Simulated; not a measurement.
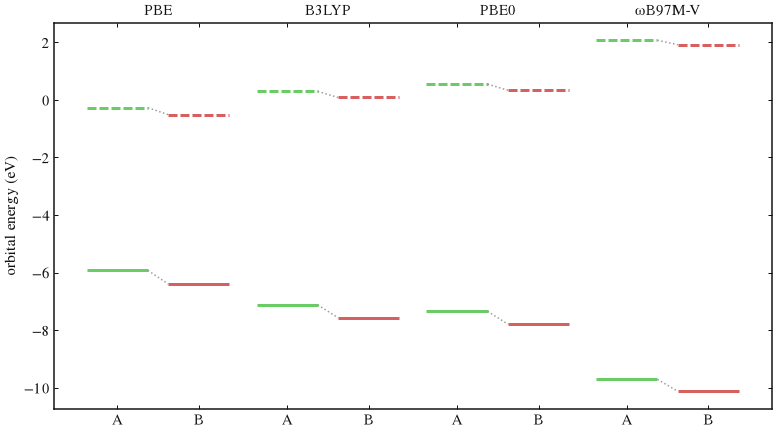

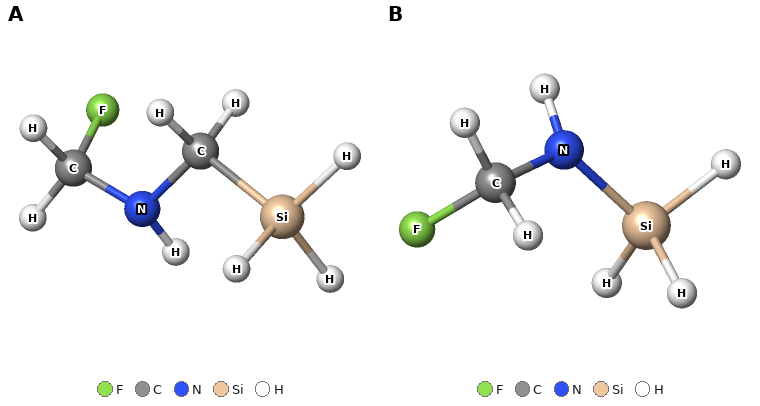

One change: A, C₂H₈FNSi (SMILES FCNC[SiH3]), becomes B, CH₆FNSi (SMILES FCN[SiH3]). CH₅Si (bound through C) on N is replaced by SiH₃. HOMO (solid) and LUMO (dashed) computed in def2-TZVPP at PBE0-D4/def2-TZVP geometries, both minima by their frequencies, gas phase. Empty levels above zero depend strongly on the basis.

Q: What does the change do to HOMO and LUMO?

A: PBE: the HOMO falls by 0.47 eV, the LUMO falls by 0.24 eV, and the separation goes from 5.65 to 5.88 eV. B3LYP: the HOMO falls by 0.45 eV, the LUMO falls by 0.21 eV, and the separation goes from 7.42 to 7.65 eV. PBE0: the HOMO falls by 0.45 eV, the LUMO falls by 0.21 eV, and the separation goes from 7.89 to 8.13 eV. ωB97M-V: the HOMO falls by 0.42 eV, the LUMO falls by 0.16 eV, and the separation goes from 11.78 to 12.04 eV.

Q: Do the functionals agree on the effect?

A: They agree on the direction for both levels; the HOMO shift lies between −0.47 and −0.42 eV and the LUMO shift between −0.24 and −0.16 eV, while the separations themselves differ by up to 6.2 eV between functionals.

Caveats: one conformer of each flexible molecule.
